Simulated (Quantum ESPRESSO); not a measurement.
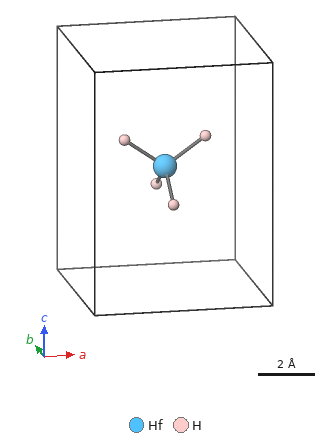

**Figure 1.** The structure (ball-and-stick view of the cell of the calculation, with the vacuum cut short, seen slightly off an axis).

Workfunction calculation of HfH4

HfH4 (5 atoms in the cell), computed with Kohn-Sham DFT of a periodic cell, PBE, PseudoDojo 0.4.1 SR PBE standard, no spin polarisation (Quantum ESPRESSO 7.5).

### The input
```
&CONTROL
  calculation = 'scf'
  prefix = 'pwscf'
  outdir = './tmp'
  pseudo_dir = './pseudo'
  tprnfor = .true.
  disk_io = 'low'
/
&SYSTEM
  ibrav = 0
  celldm(1) = 8
  nat = 5
  ntyp = 2
  ecutwfc = 72
  nbnd = 14
  occupations = 'smearing'
  smearing = 'fd'
  degauss = 0.00367493
/
&ELECTRONS
  conv_thr = 5d-09
  electron_maxstep = 150
  mixing_beta = 0.3
  mixing_mode = 'local-TF'
/
ATOMIC_SPECIES
Hf   178.4900 Hf.upf
H      1.0080 H.upf
CELL_PARAMETERS alat
  1.5557926211432   0.0000000000000   0.0000000000000
  0.0000000000000   1.5557926211432   0.0000000000000
  0.0000000000000   0.0000000000000   6.6280348581430
ATOMIC_POSITIONS crystal
Hf     0.5000000000    0.5000000000    0.2851100000
H      0.2724200000    0.5000000000    0.3228700000
H      0.7275800000    0.5000000000    0.3228700000
H      0.5000000000    0.7275800000    0.2473500000
H      0.5000000000    0.2724200000    0.2473500000
K_POINTS automatic
4 4 1 0 0 0
```

### File pp_density.in
```
&INPUTPP
  prefix = 'pwscf'
  outdir = './tmp'
  filplot = 'density.dat'
  plot_num = 0
/
&PLOT
  nfile = 1
  filepp(1) = 'density.dat'
  iflag = 3
  output_format = 6
  fileout = 'density.cube'
/
```

### File pp_potential.in
```
&INPUTPP
  prefix = 'pwscf'
  outdir = './tmp'
  filplot = 'potential.dat'
  plot_num = 11
/
&PLOT
  nfile = 1
  filepp(1) = 'potential.dat'
  iflag = 3
  output_format = 6
  fileout = 'potential.cube'
/
```

### File pp_elf.in
```
&INPUTPP
  prefix = 'pwscf'
  outdir = './tmp'
  filplot = 'elf.dat'
  plot_num = 8
/
&PLOT
  nfile = 1
  filepp(1) = 'elf.dat'
  iflag = 3
  output_format = 6
  fileout = 'elf.cube'
/
```

Run on 1 thread of Arm Neoverse V1, 24 GiB of memory available, shared host.

Command:
```bash
OMP_NUM_THREADS=1 pw.x -in pw.in > pw.out
OMP_NUM_THREADS=1 pp.x -in pp_density.in > pp_density.out
OMP_NUM_THREADS=1 pp.x -in pp_potential.in > pp_potential.out
OMP_NUM_THREADS=1 pp.x -in pp_elf.in > pp_elf.out
```

### Output
```
This program is part of the open-source Quantum ESPRESSO suite
     for quantum simulation of materials; please cite
         "P. Giannozzi et al., J. Phys.:Condens. Matter 21 395502 (2009);
         "P. Giannozzi et al., J. Phys.:Condens. Matter 29 465901 (2017);
         "P. Giannozzi et al., J. Chem. Phys. 152 154105 (2020);
          URL
     in publications or presentations arising from this work. More details at

     Message from routine setup:
     using ibrav=0 with symmetry is DISCOURAGED, use correct ibrav instead

     G-vector sticks info
     --------------------
     sticks:   dense  smooth     PW     G-vecs:    dense   smooth      PW
     Sum        3569    3569    973               678199   678199   96049

     Using Slab Decomposition

     bravais-lattice index     =            0
     lattice parameter (alat)  =       8.0000  a.u.
     unit-cell volume          =    8214.0655 (a.u.)^3
     number of atoms/cell      =            5
     number of atomic types    =            2
     number of electrons       =        16.00
     number of Kohn-Sham states=           14
     kinetic-energy cutoff     =      72.0000  Ry
     charge density cutoff     =     288.0000  Ry
     scf convergence threshold =      5.0E-09
     mixing beta               =       0.3000
     number of iterations used =            8  local-TF  mixing
     Exchange-correlation= PBE
                           (   1   4   3   4   0   0   0)

     celldm(1)=   8.000000  celldm(2)=   0.000000  celldm(3)=   0.000000
     celldm(4)=   0.000000  celldm(5)=   0.000000  celldm(6)=   0.000000

     crystal axes: (cart. coord. in units of alat)
               a(1) = (   1.555793   0.000000   0.000000 )
               a(2) = (   0.000000   1.555793   0.000000 )
               a(3) = (   0.000000   0.000000   6.628035 )

     reciprocal axes: (cart. coord. in units 2 pi/alat)
               b(1) = (  0.642759  0.000000  0.000000 )
               b(2) = (  0.000000  0.642759  0.000000 )
               b(3) = (  0.000000  0.000000  0.150874 )

     PseudoPot. # 1 for Hf read from file:
     Hf.upf
     Pseudo is Norm-conserving + core correction, Zval = 12.0
     Generated using ONCVPSP code by D. R. Hamann
     Using radial grid of 1656 points,  8 beta functions with:
                l(1) =   0
                l(2) =   0
                l(3) =   1
                l(4) =   1
                l(5) =   2
                l(6) =   2
                l(7) =   3
                l(8) =   3

     PseudoPot. # 2 for H  read from file:
     H.upf
     Pseudo is Norm-conserving, Zval =  1.0
     Generated using ONCVPSP code by D. R. Hamann
     Using radial grid of 1166 points,  3 beta functions with:
                l(1) =   0
                l(2) =   0
                l(3) =   1

     atomic species   valence    mass     pseudopotential
     Hf               12.00   178.49000     Hf( 1.00)
     H                 1.00     1.00800     H ( 1.00)

      4 Sym. Ops. (no inversion) found

   Cartesian axes

     site n.     atom                  positions (alat units)
         1        Hf     tau(   1) = (   0.7778963   0.7778963   1.8897190  )
         2        H      tau(   2) = (   0.4238290   0.7778963   2.1399936  )
         3        H      tau(   3) = (   1.1319636   0.7778963   2.1399936  )
         4        H      tau(   4) = (   0.7778963   1.1319636   1.6394444  )
         5        H      tau(   5) = (   0.7778963   0.4238290   1.6394444  )

     number of k points=     9  Fermi-Dirac smearing, width (Ry)=  0.0037
                       cart. coord. in units 2pi/alat
        k(    1) = (   0.0000000   0.0000000   0.0000000), wk =   0.1250000
        k(    2) = (   0.0000000   0.1606898   0.0000000), wk =   0.2500000
        k(    3) = (   0.0000000  -0.3213796   0.0000000), wk =   0.1250000
        k(    4) = (   0.1606898   0.1606898   0.0000000), wk =   0.5000000
        k(    5) = (   0.1606898  -0.3213796   0.0000000), wk =   0.2500000
        k(    6) = (  -0.3213796  -0.3213796   0.0000000), wk =   0.1250000
        k(    7) = (   0.1606898   0.0000000   0.0000000), wk =   0.2500000
        k(    8) = (  -0.3213796   0.0000000   0.0000000), wk =   0.1250000
        k(    9) = (  -0.3213796   0.1606898   0.0000000), wk =   0.2500000

     Dense  grid:   678199 G-vectors     FFT dimensions: (  72,  72, 288)

     Initial potential from superposition of free atoms

     starting charge      15.9981, renormalised to      16.0000

     negative rho (up, down):  1.488E-04 0.000E+00
     Starting wfcs are   14 randomized atomic wfcs

     Self-consistent Calculation

     iteration #  1     ecut=    72.00 Ry     beta= 0.30
     Davidson diagonalization with overlap
     ethr =  1.00E-02,  avg # of iterations =  3.4

     negative rho (up, down):  1.342E-07 0.000E+00

     total energy              =    -117.37257356 Ry
     estimated scf accuracy    <       0.56120018 Ry

     iteration #  2     ecut=    72.00 Ry     beta= 0.30
     Davidson diagonalization with overlap
     ethr =  3.51E-03,  avg # of iterations =  1.0

     negative rho (up, down):  1.177E-08 0.000E+00

     total energy              =    -117.23483524 Ry
     estimated scf accuracy    <       0.30835540 Ry

     iteration #  3     ecut=    72.00 Ry     beta= 0.30
     Davidson diagonalization with overlap
     ethr =  1.93E-03,  avg # of iterations =  2.4

     total energy              =    -117.28648839 Ry
     estimated scf accuracy    <       0.01863442 Ry

     iteration #  4     ecut=    72.00 Ry     beta= 0.30
     Davidson diagonalization with overlap
     ethr =  1.16E-04,  avg # of iterations = 11.2

     total energy              =    -117.28503474 Ry
     estimated scf accuracy    <       0.01942676 Ry

     iteration #  5     ecut=    72.00 Ry     beta= 0.30
     Davidson diagonalization with overlap
     ethr =  1.16E-04,  avg # of iterations =  1.0

     total energy              =    -117.28396634 Ry
     estimated scf accuracy    <       0.00399005 Ry

     iteration #  6     ecut=    72.00 Ry     beta= 0.30
     Davidson diagonalization with overlap
     c_bands:  1 eigenvalues not converged
     c_bands:  1 eigenvalues not converged
     ethr =  2.49E-05,  avg # of iterations =  8.9

     negative rho (up, down):  8.037E-04 0.000E+00

     total energy              =    -117.28429610 Ry
     estimated scf accuracy    <       0.00295924 Ry

     iteration #  7     ecut=    72.00 Ry     beta= 0.30
     Davidson diagonalization with overlap
     ethr =  1.85E-05,  avg # of iterations =  8.0

     negative rho (up, down):  1.370E-05 0.000E+00

     total energy              =    -117.28508017 Ry
     estimated scf accuracy    <       0.00037175 Ry

     iteration #  8     ecut=    72.00 Ry     beta= 0.30
     Davidson diagonalization with overlap
     c_bands:  1 eigenvalues not converged
     ethr =  2.32E-06,  avg # of iterations = 10.9

     negative rho (up, down):  7.105E-03 0.000E+00

     total energy              =    -117.28479885 Ry
     estimated scf accuracy    <       0.00137073 Ry

     iteration #  9     ecut=    72.00 Ry     beta= 0.30
     Davidson diagonalization with overlap
     c_bands:  1 eigenvalues not converged
     ethr =  2.32E-06,  avg # of iterations = 10.7

     negative rho (up, down):  8.551E-03 0.000E+00

     total energy              =    -117.28492055 Ry
     estimated scf accuracy    <       0.00015991 Ry

     iteration # 10     ecut=    72.00 Ry     beta= 0.30
     Davidson diagonalization with overlap
     ethr =  9.99E-07,  avg # of iterations =  8.4

     negative rho (up, down):  7.137E-03 0.000E+00

     total energy              =    -117.28490095 Ry
     estimated scf accuracy    <       0.00023623 Ry

     iteration # 11     ecut=    72.00 Ry     beta= 0.30
     Davidson diagonalization with overlap
     ethr =  9.99E-07,  avg # of iterations =  5.4

     negative rho (up, down):  1.565E-03 0.000E+00

     total energy              =    -117.28487562 Ry
     estimated scf accuracy    <       0.00005983 Ry

     iteration # 12     ecut=    72.00 Ry     beta= 0.30
     Davidson diagonalization with overlap
     c_bands:  1 eigenvalues not converged
     ethr =  3.74E-07,  avg # of iterations =  9.9

     negative rho (up, down):  1.382E-03 0.000E+00

     total energy              =    -117.28488948 Ry
     estimated scf accuracy    <       0.00006825 Ry

     iteration # 13     ecut=    72.00 Ry     beta= 0.30
     Davidson diagonalization with overlap
     ethr =  3.74E-07,  avg # of iterations =  3.1

     negative rho (up, down):  1.106E-04 0.000E+00

     total energy              =    -117.28489616 Ry
     estimated scf accuracy    <       0.00000360 Ry

     iteration # 14     ecut=    72.00 Ry     beta= 0.30
     Davidson diagonalization with overlap
     ethr =  2.25E-08,  avg # of iterations =  8.6

     negative rho (up, down):  4.820E-05 0.000E+00

     total energy              =    -117.28489736 Ry
     estimated scf accuracy    <       0.00000023 Ry

     iteration # 15     ecut=    72.00 Ry     beta= 0.30
     Davidson diagonalization with overlap
     ethr =  1.41E-09,  avg # of iterations =  2.1

     negative rho (up, down):  1.877E-05 0.000E+00

     total energy              =    -117.28489777 Ry
     estimated scf accuracy    <       0.00000008 Ry

     iteration # 16     ecut=    72.00 Ry     beta= 0.30
     Davidson diagonalization with overlap
     ethr =  5.29E-10,  avg # of iterations =  2.6

     negative rho (up, down):  3.590E-05 0.000E+00

     total energy              =    -117.28489798 Ry
     estimated scf accuracy    <       0.00000002 Ry

     iteration # 17     ecut=    72.00 Ry     beta= 0.30
     Davidson diagonalization with overlap
     ethr =  1.05E-10,  avg # of iterations =  2.8

     End of self-consistent calculation

          k = 0.0000 0.0000 0.0000 ( 84771 PWs)   bands (ev):

   -67.0000 -35.6008 -35.6008 -35.6007  -8.2131  -6.7675  -6.6107  -6.6107
    -2.6620  -2.5615  -1.9086  -1.4370  -1.4370   0.0381

          k = 0.0000 0.1607 0.0000 ( 84748 PWs)   bands (ev):

   -67.0000 -35.6008 -35.6008 -35.6007  -8.1782  -6.7665  -6.6462  -6.6093
    -2.6425  -2.5868  -1.8841  -1.7505  -1.4029   0.3809

          k = 0.0000-0.3214 0.0000 ( 84730 PWs)   bands (ev):

   -67.0000 -35.6008 -35.6008 -35.6007  -8.1413  -6.7663  -6.6829  -6.6079
    -2.6138  -2.6108  -2.0875  -1.7451  -1.3698   0.9001

          k = 0.1607 0.1607 0.0000 ( 84782 PWs)   bands (ev):

   -67.0000 -35.6008 -35.6008 -35.6007  -8.1423  -6.7647  -6.6831  -6.6076
    -2.6304  -2.6141  -1.8340  -1.7729  -1.6441   0.6662

          k = 0.1607-0.3214 0.0000 ( 84740 PWs)   bands (ev):

   -67.0000 -35.6008 -35.6008 -35.6007  -8.1043  -6.7637  -6.7209  -6.6063
    -2.6534  -2.5959  -2.0218  -1.7501  -1.6183   1.0845

          k =-0.3214-0.3214 0.0000 ( 84712 PWs)   bands (ev):

   -67.0000 -35.6008 -35.6008 -35.6007  -8.0650  -6.7611  -6.7610  -6.6051
    -2.6898  -2.5710  -1.9605  -1.9605  -1.5968   1.0656

          k = 0.1607 0.0000 0.0000 ( 84748 PWs)   bands (ev):

   -67.0000 -35.6008 -35.6008 -35.6007  -8.1782  -6.7665  -6.6462  -6.6093
    -2.6425  -2.5868  -1.8841  -1.7505  -1.4029   0.3809

          k =-0.3214 0.0000 0.0000 ( 84730 PWs)   bands (ev):

   -67.0000 -35.6008 -35.6008 -35.6007  -8.1413  -6.7663  -6.6829  -6.6078
    -2.6138  -2.6108  -2.0875  -1.7451  -1.3698   0.8993

          k =-0.3214 0.1607 0.0000 ( 84740 PWs)   bands (ev):

   -67.0000 -35.6008 -35.6008 -35.6007  -8.1043  -6.7637  -6.7209  -6.6063
    -2.6534  -2.5959  -2.0218  -1.7501  -1.6183   1.0844

     the Fermi energy is    -4.8922 ev

!    total energy              =    -117.28489779 Ry
     estimated scf accuracy    <          4.0E-09 Ry
     smearing contrib. (-TS)   =      -0.00000000 Ry
     internal energy E=F+TS    =    -117.28489779 Ry

     The total energy is F=E-TS. E is the sum of the following terms:
     one-electron contribution =    -247.71259525 Ry
     hartree contribution      =     119.76357392 Ry
     xc contribution           =     -31.07532155 Ry
     ewald contribution        =      41.73944509 Ry

     convergence has been achieved in  17 iterations

     Forces acting on atoms (cartesian axes, Ry/au):

     atom    1 type  1   force =     0.00000000    0.00000000   -0.00000043
     atom    2 type  2   force =     0.00066957    0.00000000   -0.00060426
     atom    3 type  2   force =    -0.00066957    0.00000000   -0.00060426
     atom    4 type  2   force =     0.00000000   -0.00066945    0.00060448
     atom    5 type  2   force =     0.00000000    0.00066945    0.00060448

     Total force =     0.001804     Total SCF correction =     0.000010

=------------------------------------------------------------------------------=
   JOB DONE.
=------------------------------------------------------------------------------=
```

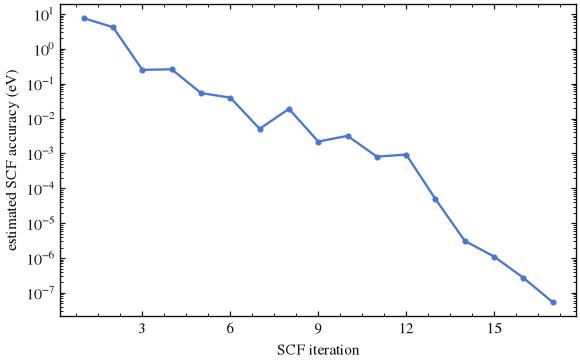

**Figure 2.** Convergence of the self-consistent field: estimated SCF accuracy against the iteration. The field takes 17 iterations in all.

### Summary

| quantity | value |
| --- | --- |
| outcome | converged |
| electrons treated | 16 |
| free energy | −1595.7423 eV |
| Fermi energy of the self-consistent step | −4.892 eV |
| gap on the k-point mesh | 3.92 eV |
| largest force (length of the vector) | 0.023 eV/Å |
| wall time | 6.9 min |
| peak memory | 1.1 GiB |

### Remarks

Notes on the run: negative rho. Spin–orbit coupling is left out, which matters for Hf.
